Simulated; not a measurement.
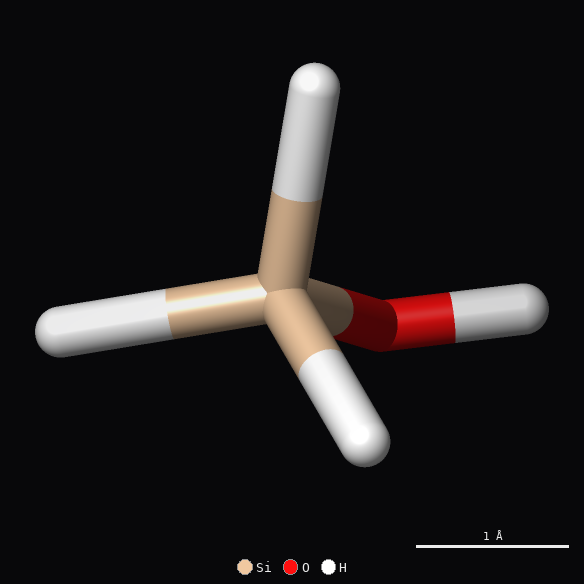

What does the picture show?

The molecule is H₄OSi. This geometry has Cs symmetry. Coordination: 1 Si tetrahedral; 1 O bent.

More results for the same structure follow; atom numbers are the same in all pictures, views and colours differ. Computed geometry: PBE0-D4/def2-TZVP optimisation.

Geometry

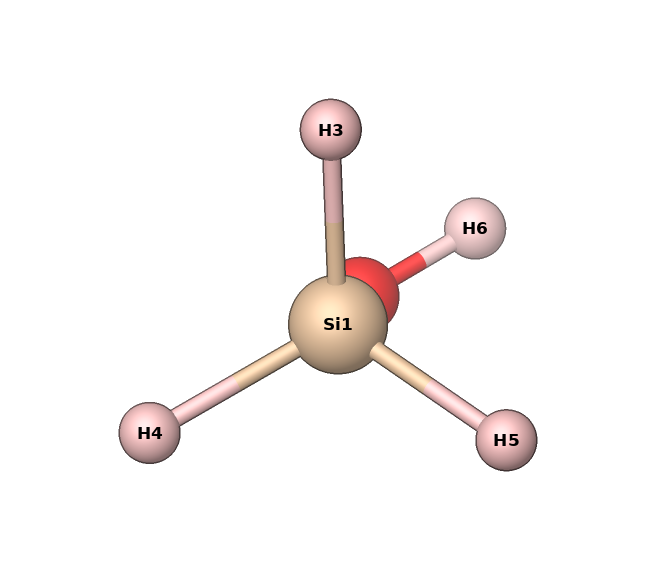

O2 lies behind Si1. The molecule seen nearly along the Si1–O2 bond, Si1 in front. Atoms fade into the background with distance from the viewer.

**What is the torsion angle H3–Si1–O2–H6? The sign is positive where the front bond must turn clockwise to cover the back bond.**

61°, synclinal (gauche).

Dipole moment

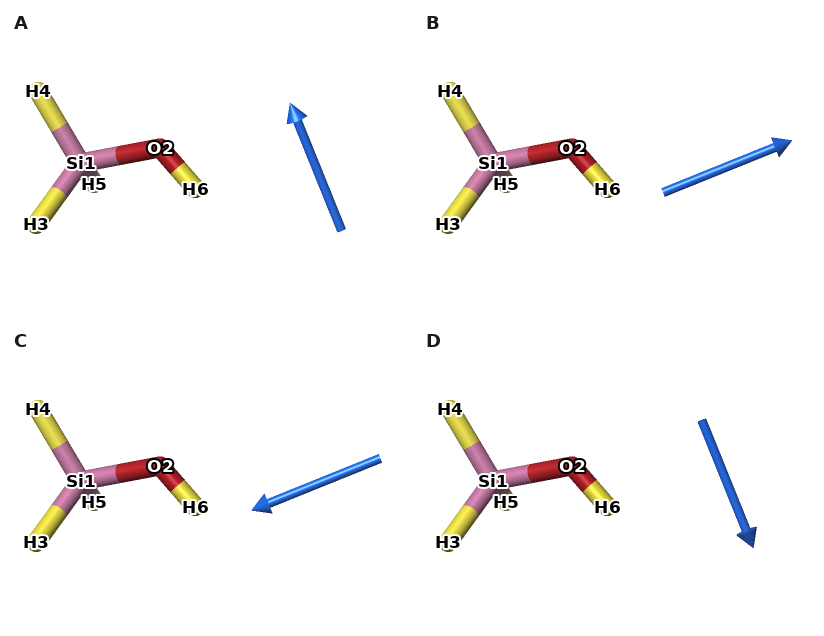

The same molecule four times, each with an arrow. Method: RKS PBE0-D4/def2-TZVP.

**Which arrow points along the dipole moment, from the negative to the positive end?**

D. The dipole moment is 1.36 D; it points from the side of H4 to the side of H6 (the outermost atoms at the two ends).

Vibrations

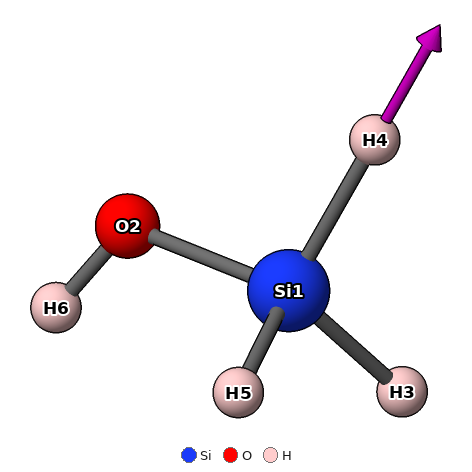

The arrows show one normal mode. Harmonic vibrations computed with RKS PBE0-D4/def2-TZVP at a stationary point of the same level.

**What kind of motion is it?**

Mostly Si–H stretching.

**At what wavenumber does it lie?**

2259 cm⁻¹; it is mode 11 of 12 counted from the lowest.

Charges

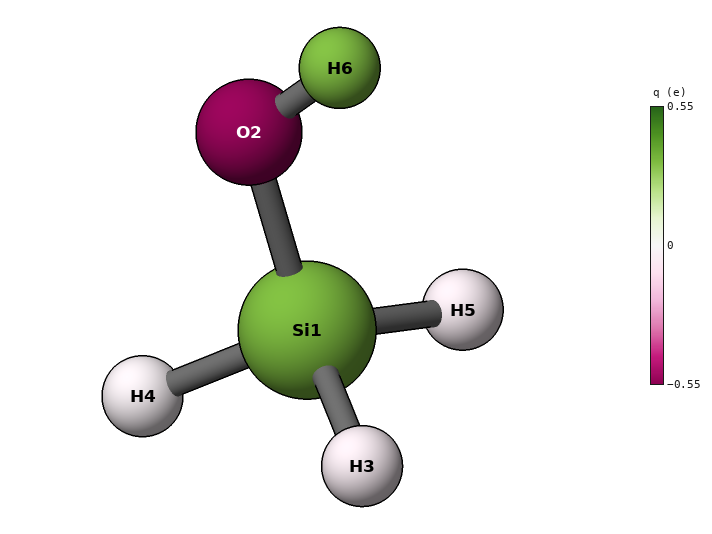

Atoms are coloured by their Mulliken charges. Properties computed with RKS PBE0-D4/def2-TZVP.

List the Mulliken charges.

```json
{"atom": "Si1", "value (e)": "0.33"}
{"atom": "O2", "value (e)": "−0.53"}
{"atom": "H3", "value (e)": "−0.05"}
{"atom": "H4", "value (e)": "−0.03"}
{"atom": "H5", "value (e)": "−0.05"}
{"atom": "H6", "value (e)": "0.32"}
```

Mulliken values depend strongly on the basis set and can even reverse the polarity of a bond.

Wall time of the runs with 6 atoms in the input: PBE0-D4/def2-TZVP relaxation, 2.9 s; PBE0-D4/def2-TZVP vibrational analysis, 11 s. They ran on 4 threads of Arm Neoverse V2. Launch command: `dft run in.yaml --threads 4 --pin off --events-out ev --progress --plain --max-ram 9574MiB`. This isn't a like-for-like benchmark. The hosts were shared, and the program was a development build.
